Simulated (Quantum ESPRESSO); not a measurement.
# Mn3ZnN: a ladder in the plane-wave cutoff

Wanted: the cheapest choice of the plane-wave cutoff that holds the magnetic results of Mn3ZnN.

Main program and level: Quantum ESPRESSO 7.5; PBEsol; plane waves with GBRV 1.5 PBEsol potentials, no spin-orbit coupling (settings of the first rung).

**1. The starting structure**

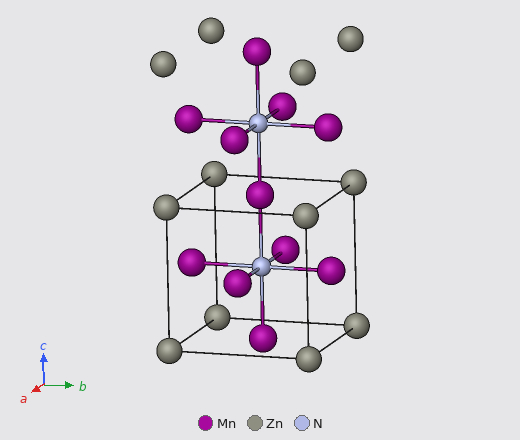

The cell as given, slightly off an axis (manganese purple, zinc grey, nitrogen light blue). 1×1×2 cells are drawn. Some periodic images of atoms are drawn too.

Structure file:

```cif
data_structure
_symmetry_space_group_name_H-M 'Pm-3m'
_symmetry_Int_Tables_number 221
_cell_length_a 3.9020
_cell_length_b 3.9020
_cell_length_c 3.9020
_cell_angle_alpha 90.000
_cell_angle_beta 90.000
_cell_angle_gamma 90.000
_cell_volume 59.41
loop_
_atom_site_label
_atom_site_type_symbol
_atom_site_symmetry_multiplicity
_atom_site_Wyckoff_symbol
_atom_site_fract_x
_atom_site_fract_y
_atom_site_fract_z
_atom_site_occupancy
Mn1 Mn 3 c 0.00000 0.50000 0.50000 1
Zn1 Zn 1 a 0.00000 0.00000 0.00000 1
N1 N 1 b 0.50000 0.50000 0.50000 1
```

The cell comes from the Crystallography Open Database.

**2. Rung 1, start ferro +++**

File pw.in:

```
&CONTROL
  calculation = 'scf'
  prefix = 'pwscf'
  outdir = './tmp'
  pseudo_dir = './pseudo'
  disk_io = 'nowf'
/
&SYSTEM
  ibrav = 0
  nat = 5
  ntyp = 3
  ecutwfc = 18
  ecutrho = 126
  nbnd = 51
  occupations = 'smearing'
  smearing = 'fd'
  degauss = 0.00734986
  nspin = 2
  starting_magnetization(1) = 0.2333
  starting_magnetization(2) = 0
  starting_magnetization(3) = 0
/
&ELECTRONS
  conv_thr = 1d-08
  electron_maxstep = 150
  mixing_beta = 0.3
/
ATOMIC_SPECIES
Mn     54.9380 mn_pbesol_v1.5.uspp.F.UPF
Zn     65.3800 zn_pbesol_v1.uspp.F.UPF
N      14.0070 n_pbesol_v1.2.uspp.F.UPF
CELL_PARAMETERS bohr
   7.3737113383    0.0000000000    0.0000000000
   0.0000000000    7.3737113383    0.0000000000
   0.0000000000    0.0000000000    7.3737113383
ATOMIC_POSITIONS crystal
Mn      0.0000000000    0.5000000000    0.5000000000
Mn      0.5000000000    0.0000000000    0.5000000000
Mn      0.5000000000    0.5000000000    0.0000000000
Zn      0.0000000000    0.0000000000    0.0000000000
N       0.5000000000    0.5000000000    0.5000000000
K_POINTS automatic
8 8 8 0 0 0
```

The run is started by

```sh
> OMP_NUM_THREADS=1 mpirun -n 2 pw.x -nk 2 -in pw.in > pw.out
```

The program printed:

```text
Program PWSCF v.7.5 starts

     Message from routine setup:
     using ibrav=0 with symmetry is DISCOURAGED, use correct ibrav instead

     K-points division:     npool     =       2
     Subspace diagonalization in iterative solution of the eigenvalue problem:

     bravais-lattice index     =            0
     lattice parameter (alat)  =       7.3737  a.u.
     unit-cell volume          =     400.9206 (a.u.)^3
     number of atoms/cell      =            5
     number of atomic types    =            3
     number of electrons       =        70.00
     number of Kohn-Sham states=           51
     kinetic-energy cutoff     =      18.0000  Ry
     charge density cutoff     =     126.0000  Ry
     scf convergence threshold =      1.0E-08
     mixing beta               =       0.3000
     number of iterations used =            8  plain     mixing
     Exchange-correlation= SLA  PW   PSX  PSC
                           (   1   4  10   8   0   0   0)

     celldm(1)=   7.373711  celldm(2)=   0.000000  celldm(3)=   0.000000
     celldm(4)=   0.000000  celldm(5)=   0.000000  celldm(6)=   0.000000

     crystal axes: (cart. coord. in units of alat)
               a(1) = (   1.000000   0.000000   0.000000 )
               a(2) = (   0.000000   1.000000   0.000000 )
               a(3) = (   0.000000   0.000000   1.000000 )

     reciprocal axes: (cart. coord. in units 2 pi/alat)
               b(1) = (  1.000000  0.000000  0.000000 )
               b(2) = (  0.000000  1.000000  0.000000 )
               b(3) = (  0.000000  0.000000  1.000000 )

     PseudoPot. # 1 for Mn read from file:
     mn_pbesol_v1.5.uspp.F.UPF
     Pseudo is Ultrasoft + core correction, Zval = 15.0

     PseudoPot. # 2 for Zn read from file:
     zn_pbesol_v1.uspp.F.UPF
     Pseudo is Ultrasoft, Zval = 20.0

     PseudoPot. # 3 for N  read from file:
     n_pbesol_v1.2.uspp.F.UPF
     Pseudo is Ultrasoft + core correction, Zval =  5.0

     atomic species   valence    mass     pseudopotential
     Mn               15.00    54.93800     Mn( 1.00)
     Zn               20.00    65.38000     Zn( 1.00)
     N                 5.00    14.00700     N ( 1.00)

     Starting magnetic structure
     atomic species   magnetization
     Mn              0.233
     Zn              0.000
     N               0.000

     48 Sym. Ops., with inversion, found

   Cartesian axes

     site n.     atom                  positions (alat units)
         1        Mn     tau(   1) = (   0.0000000   0.5000000   0.5000000  )
         2        Mn     tau(   2) = (   0.5000000   0.0000000   0.5000000  )
         3        Mn     tau(   3) = (   0.5000000   0.5000000   0.0000000  )
         4        Zn     tau(   4) = (   0.0000000   0.0000000   0.0000000  )
         5        N      tau(   5) = (   0.5000000   0.5000000   0.5000000  )

     number of k points=    35  Fermi-Dirac smearing, width (Ry)=  0.0073
                       cart. coord. in units 2pi/alat
        k(    1) = (   0.0000000   0.0000000   0.0000000), wk =   0.0019531
        k(    2) = (   0.0000000   0.0000000   0.1250000), wk =   0.0117188
        k(    3) = (   0.0000000   0.0000000   0.2500000), wk =   0.0117188
        k(    4) = (   0.0000000   0.0000000   0.3750000), wk =   0.0117188
        k(    5) = (   0.0000000   0.0000000  -0.5000000), wk =   0.0058594
        [... 30 further k-points ...]

     Dense  grid:     9627 G-vectors     FFT dimensions: (  27,  27,  27)

     Smooth grid:     4139 G-vectors     FFT dimensions: (  20,  20,  20)

     Check: negative core charge=   -0.000489
     Generating pointlists ...
     new r_m :   0.2063 (alat units)  1.5208 (a.u.) for type    1
     new r_m :   0.2917 (alat units)  2.1508 (a.u.) for type    2
     new r_m :   0.2063 (alat units)  1.5208 (a.u.) for type    3

     Initial potential from superposition of free atoms

     starting charge      68.4996, renormalised to      70.0000
     Starting wfcs are   56 randomized atomic wfcs

     Self-consistent Calculation

     iteration #  1     ecut=    18.00 Ry     beta= 0.30
     Davidson diagonalization with overlap
     ethr =  1.00E-02,  avg # of iterations =  2.8

     total energy              =   -1090.00218031 Ry
     estimated scf accuracy    <      38.41116191 Ry

     total magnetization       =     5.03 Bohr mag/cell
     absolute magnetization    =     5.52 Bohr mag/cell

     iteration #  2     ecut=    18.00 Ry     beta= 0.30
     Davidson diagonalization with overlap
     ethr =  1.00E-02,  avg # of iterations =  2.1

     total energy              =   -1102.92484943 Ry
     estimated scf accuracy    <       9.97745081 Ry

     total magnetization       =     4.71 Bohr mag/cell
     absolute magnetization    =     5.22 Bohr mag/cell

     [... further iterations left out ...]

     iteration # 15     ecut=    18.00 Ry     beta= 0.30
     Davidson diagonalization with overlap
     ethr =  6.51E-10,  avg # of iterations =  2.0

     total energy              =   -1103.54928519 Ry
     estimated scf accuracy    <       0.00000002 Ry

     total magnetization       =     2.64 Bohr mag/cell
     absolute magnetization    =     2.93 Bohr mag/cell

     iteration # 16     ecut=    18.00 Ry     beta= 0.30
     Davidson diagonalization with overlap
     ethr =  3.52E-11,  avg # of iterations =  2.0

     Magnetic moment per site  (integrated on atomic sphere of radius R)
     atom   1 (R=0.206)  charge= 12.2113  magn=  0.8126
     atom   2 (R=0.206)  charge= 12.2113  magn=  0.8126
     atom   3 (R=0.206)  charge= 12.2113  magn=  0.8126
     atom   4 (R=0.292)  charge= 18.9183  magn= -0.0288
     atom   5 (R=0.206)  charge=  4.2526  magn= -0.0603

     End of self-consistent calculation

     [... lines left out ...]
     the Fermi energy is    15.2659 ev

!    total energy              =   -1103.54929504 Ry
     estimated scf accuracy    <          7.3E-09 Ry
     smearing contrib. (-TS)   =      -0.01126499 Ry
     internal energy E=F+TS    =   -1103.53803006 Ry

     The total energy is F=E-TS. E is the sum of the following terms:
     one-electron contribution =    -617.65535492 Ry
     hartree contribution      =     336.64867397 Ry
     xc contribution           =    -122.81223191 Ry
     ewald contribution        =    -699.71911719 Ry

     total magnetization       =     2.64 Bohr mag/cell
     absolute magnetization    =     2.92 Bohr mag/cell

     convergence has been achieved in  16 iterations

=------------------------------------------------------------------------------=
   JOB DONE.
=------------------------------------------------------------------------------=
```

The job ended after 39 s (2 MPI ranks of Intel Xeon Platinum 8175M at 2.50GHz (Skylake/Cascade Lake), shared host; peak memory 0.18 GiB; 77 s of CPU time).

Spin moment in the atom's sphere by atom:

```
atom  spin moment in the atom's sphere (μB)
 Mn1                                  0.813
 Mn2                                  0.813
 Mn3                                  0.813
 Zn4                                 -0.029
  N5                                 -0.060
```

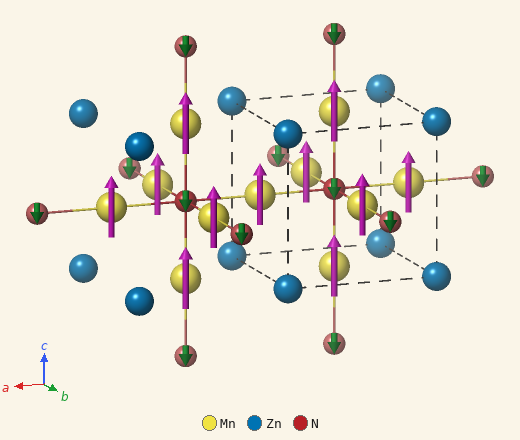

Spin moment in the atom's sphere as arrows, the longest 0.813 μB. Up and down stand for the sign. Arrows give size and sign along the axis of quantisation, drawn up and down the page. Each arrow also spans its atom, so small moments look longer than they are. The two directions have two colours. 2×1×1 cells are drawn. Some periodic images of atoms are drawn too.

This step gave:

| Item | Value |
| --- | --- |
| magnetization | 2.64 μB |
| final state | ferromagnetic |

**3. Rung 1, start ferri ++-**

File pw.in:

```
&CONTROL
  calculation = 'scf'
  prefix = 'pwscf'
  outdir = './tmp'
  pseudo_dir = './pseudo'
  disk_io = 'nowf'
/
&SYSTEM
  ibrav = 0
  nat = 5
  ntyp = 4
  ecutwfc = 18
  ecutrho = 126
  nbnd = 47
  occupations = 'smearing'
  smearing = 'fd'
  degauss = 0.00734986
  nspin = 2
  starting_magnetization(1) = 0.2333
  starting_magnetization(2) = -0.2333
  starting_magnetization(3) = 0
  starting_magnetization(4) = 0
/
&ELECTRONS
  conv_thr = 1d-08
  electron_maxstep = 150
  mixing_beta = 0.3
/
ATOMIC_SPECIES
Mn1    54.9380 mn_pbesol_v1.5.uspp.F.UPF
Mn2    54.9380 mn_pbesol_v1.5.uspp.F.UPF
Zn     65.3800 zn_pbesol_v1.uspp.F.UPF
N      14.0070 n_pbesol_v1.2.uspp.F.UPF
CELL_PARAMETERS bohr
   7.3737113383    0.0000000000    0.0000000000
   0.0000000000    7.3737113383    0.0000000000
   0.0000000000    0.0000000000    7.3737113383
ATOMIC_POSITIONS crystal
Mn1     0.0000000000    0.5000000000    0.5000000000
Mn1     0.5000000000    0.0000000000    0.5000000000
Mn2     0.5000000000    0.5000000000    0.0000000000
Zn      0.0000000000    0.0000000000    0.0000000000
N       0.5000000000    0.5000000000    0.5000000000
K_POINTS automatic
8 8 8 0 0 0
```

The program printed:

```text
     [... lines left out ...]
Program PWSCF v.7.5 starts
     [... lines left out ...]
     number of atoms/cell      =            5
     [... lines left out ...]
     number of electrons       =        70.00
     number of Kohn-Sham states=           47
     kinetic-energy cutoff     =      18.0000  Ry
     charge density cutoff     =     126.0000  Ry
     scf convergence threshold =      1.0E-08
     [... lines left out ...]
     16 Sym. Ops., with inversion, found
     [... lines left out ...]
     number of k points=    75  Fermi-Dirac smearing, width (Ry)=  0.0073
     [... lines left out ...]
     iteration # 22     ecut=    18.00 Ry     beta= 0.30
     [... lines left out ...]
     Magnetic moment per site  (integrated on atomic sphere of radius R)
     atom   1 (R=0.206)  charge= 12.2115  magn=  0.9424
     atom   2 (R=0.206)  charge= 12.2115  magn=  0.9424
     atom   3 (R=0.206)  charge= 12.2105  magn= -1.4641
     atom   4 (R=0.292)  charge= 18.9219  magn= -0.0116
     atom   5 (R=0.206)  charge=  4.2595  magn= -0.0130
     [... lines left out ...]
     the Fermi energy is    15.3543 ev
!    total energy              =   -1103.54855397 Ry
     estimated scf accuracy    <          4.6E-09 Ry
     smearing contrib. (-TS)   =      -0.01226137 Ry
     [... lines left out ...]
     total magnetization       =     0.44 Bohr mag/cell
     absolute magnetization    =     4.04 Bohr mag/cell
     convergence has been achieved in  22 iterations
```

Run time: 91 s. Hardware: 2 MPI ranks; peak memory 0.22 GiB.

Spin moment in the atom's sphere by atom:

```
atom  spin moment in the atom's sphere (μB)
 Mn1                                   0.94
 Mn2                                   0.94
 Mn3                                  -1.46
 Zn4                                  -0.01
  N5                                  -0.01
```

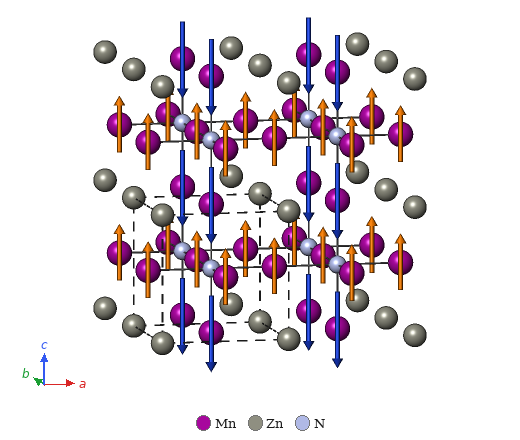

Spin moment in the atom's sphere as arrows, the longest 1.46 μB. Up and down stand for the sign. Arrows give size and sign along the axis of quantisation, drawn up and down the page. The two directions have two colours. 2×2×2 cells are drawn. Some periodic images of atoms are drawn too.

This step gave:

```
magnetization : 0.435 μB
final state   : ferrimagnetic
```

**4. Rung 2, start ferro +++**

File pw.in:

```
&CONTROL
  calculation = 'scf'
  prefix = 'pwscf'
  outdir = './tmp'
  pseudo_dir = './pseudo'
  disk_io = 'nowf'
/
&SYSTEM
  ibrav = 0
  nat = 5
  ntyp = 3
  ecutwfc = 24
  ecutrho = 168
  nbnd = 51
  occupations = 'smearing'
  smearing = 'fd'
  degauss = 0.00734986
  nspin = 2
  starting_magnetization(1) = 0.2333
  starting_magnetization(2) = 0
  starting_magnetization(3) = 0
/
&ELECTRONS
  conv_thr = 1d-08
  electron_maxstep = 150
  mixing_beta = 0.3
/
ATOMIC_SPECIES
Mn     54.9380 mn_pbesol_v1.5.uspp.F.UPF
Zn     65.3800 zn_pbesol_v1.uspp.F.UPF
N      14.0070 n_pbesol_v1.2.uspp.F.UPF
CELL_PARAMETERS bohr
   7.3737113383    0.0000000000    0.0000000000
   0.0000000000    7.3737113383    0.0000000000
   0.0000000000    0.0000000000    7.3737113383
ATOMIC_POSITIONS crystal
Mn      0.0000000000    0.5000000000    0.5000000000
Mn      0.5000000000    0.0000000000    0.5000000000
Mn      0.5000000000    0.5000000000    0.0000000000
Zn      0.0000000000    0.0000000000    0.0000000000
N       0.5000000000    0.5000000000    0.5000000000
K_POINTS automatic
8 8 8 0 0 0
```

The program printed:

```text
     [... lines left out ...]
Program PWSCF v.7.5 starts
     [... lines left out ...]
     number of atoms/cell      =            5
     [... lines left out ...]
     number of electrons       =        70.00
     number of Kohn-Sham states=           51
     kinetic-energy cutoff     =      24.0000  Ry
     charge density cutoff     =     168.0000  Ry
     scf convergence threshold =      1.0E-08
     [... lines left out ...]
     48 Sym. Ops., with inversion, found
     [... lines left out ...]
     number of k points=    35  Fermi-Dirac smearing, width (Ry)=  0.0073
     [... lines left out ...]
     iteration # 15     ecut=    24.00 Ry     beta= 0.30
     [... lines left out ...]
     Magnetic moment per site  (integrated on atomic sphere of radius R)
     atom   1 (R=0.206)  charge= 12.0947  magn=  2.4521
     atom   2 (R=0.206)  charge= 12.0947  magn=  2.4521
     atom   3 (R=0.206)  charge= 12.0947  magn=  2.4521
     atom   4 (R=0.292)  charge= 18.9335  magn= -0.1107
     atom   5 (R=0.206)  charge=  4.2914  magn= -0.0866
     [... lines left out ...]
     the Fermi energy is    15.4902 ev
!    total energy              =   -1113.18176998 Ry
     estimated scf accuracy    <          2.5E-09 Ry
     smearing contrib. (-TS)   =      -0.01211424 Ry
     [... lines left out ...]
     total magnetization       =     8.17 Bohr mag/cell
     absolute magnetization    =     8.80 Bohr mag/cell
     convergence has been achieved in  15 iterations
```

It took 69 s on 2 MPI ranks; peak memory 0.22 GiB.

This step gave:

| Item | Value |
| --- | --- |
| magnetization | 8.173 μB |
| final state | ferromagnetic |
| largest moment | 2.452 μB |

**5. Rung 2, start ferri ++-**

File pw.in:

```
&CONTROL
  calculation = 'scf'
  prefix = 'pwscf'
  outdir = './tmp'
  pseudo_dir = './pseudo'
  disk_io = 'nowf'
/
&SYSTEM
  ibrav = 0
  nat = 5
  ntyp = 4
  ecutwfc = 24
  ecutrho = 168
  nbnd = 47
  occupations = 'smearing'
  smearing = 'fd'
  degauss = 0.00734986
  nspin = 2
  starting_magnetization(1) = 0.2333
  starting_magnetization(2) = -0.2333
  starting_magnetization(3) = 0
  starting_magnetization(4) = 0
/
&ELECTRONS
  conv_thr = 1d-08
  electron_maxstep = 150
  mixing_beta = 0.3
/
ATOMIC_SPECIES
Mn1    54.9380 mn_pbesol_v1.5.uspp.F.UPF
Mn2    54.9380 mn_pbesol_v1.5.uspp.F.UPF
Zn     65.3800 zn_pbesol_v1.uspp.F.UPF
N      14.0070 n_pbesol_v1.2.uspp.F.UPF
CELL_PARAMETERS bohr
   7.3737113383    0.0000000000    0.0000000000
   0.0000000000    7.3737113383    0.0000000000
   0.0000000000    0.0000000000    7.3737113383
ATOMIC_POSITIONS crystal
Mn1     0.0000000000    0.5000000000    0.5000000000
Mn1     0.5000000000    0.0000000000    0.5000000000
Mn2     0.5000000000    0.5000000000    0.0000000000
Zn      0.0000000000    0.0000000000    0.0000000000
N       0.5000000000    0.5000000000    0.5000000000
K_POINTS automatic
8 8 8 0 0 0
```

The program printed:

```text
     [... lines left out ...]
Program PWSCF v.7.5 starts
     [... lines left out ...]
     number of atoms/cell      =            5
     [... lines left out ...]
     number of electrons       =        70.00
     number of Kohn-Sham states=           47
     kinetic-energy cutoff     =      24.0000  Ry
     charge density cutoff     =     168.0000  Ry
     scf convergence threshold =      1.0E-08
     [... lines left out ...]
     16 Sym. Ops., with inversion, found
     [... lines left out ...]
     number of k points=    75  Fermi-Dirac smearing, width (Ry)=  0.0073
     [... lines left out ...]
     iteration # 21     ecut=    24.00 Ry     beta= 0.30
     [... lines left out ...]
     Magnetic moment per site  (integrated on atomic sphere of radius R)
     atom   1 (R=0.206)  charge= 12.0854  magn=  2.3384
     atom   2 (R=0.206)  charge= 12.0854  magn=  2.3384
     atom   3 (R=0.206)  charge= 12.0801  magn= -2.5480
     atom   4 (R=0.292)  charge= 18.9397  magn= -0.0428
     atom   5 (R=0.206)  charge=  4.3007  magn= -0.0265
     [... lines left out ...]
     the Fermi energy is    15.4359 ev
!    total energy              =   -1113.18150902 Ry
     estimated scf accuracy    <          7.9E-09 Ry
     smearing contrib. (-TS)   =      -0.01334059 Ry
     [... lines left out ...]
     total magnetization       =     2.34 Bohr mag/cell
     absolute magnetization    =     8.71 Bohr mag/cell
     convergence has been achieved in  21 iterations
```

Run time: 3.1 min. Hardware: 2 MPI ranks; peak memory 0.27 GiB.

Read from the output:

| Property | Result |
| --- | --- |
| magnetization | 2.338 μB |
| final state | ferrimagnetic |
| largest moment | 2.548 μB |

(Part 1 of 3 ends here.)

[Logs and program files are shortened in this print: banners, set-up blocks, solver, clock and traceback lines can be left out without a mark of their own.]

[Logs are printed without paths, hosts, clocks, repeated set-up lines and the standing remarks that a program may print on its own settings, such as how far it seeks lower states.]

[Hosts, paths, dates, database ids (printed as entryN), source tags and the programs' standing remarks are cut or masked in the printed files.]

[Where a cell is said to come from a database of computed structures, the database is the Materials Project.]
